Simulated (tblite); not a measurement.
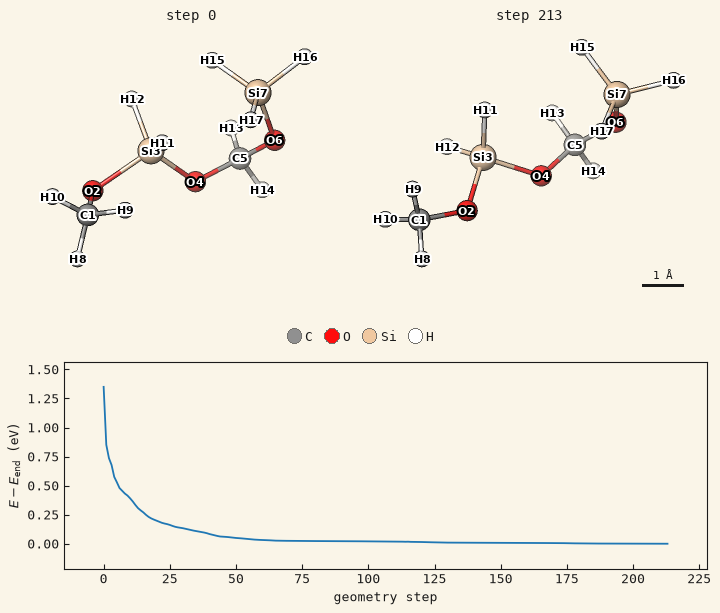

First and last geometry of a relaxation of C2H10O3Si2, with the history of the run. The picture is a ball-and-stick view, seen from a free direction.

Level of theory: tblite, GFN2-xTB geometry optimisation, gas phase. 

> Read the history and describe the run.

It converged. The atom that moves furthest after the best rigid fit is H12 (1.51 Å). By element the largest moves are H 1.51 Å, O 1.23 Å, Si 0.52 Å, C 0.36 Å. Some distances before and after: Si3–Si7 3.102 → 3.798 Å, O2–Si3 1.762 → 1.608 Å, O6–Si7 1.682 → 1.626 Å, C5–H14 1.141 → 1.100 Å. Among the angles between lasting bonds that change: C1–O2–Si3 109.0° → 126.4°, O6–Si7–H16 110.4° → 97.5°, H16–Si7–H17 102.3° → 113.4°. Among other motions, groups turn about O2–Si3 by about 75°, C1–O2 by about 45°, O4–C5 by about 45°. Over 213 geometry steps the energy falls by 1.350 eV. Cost: 5 s on 1 thread of AMD EPYC, on a shared host.
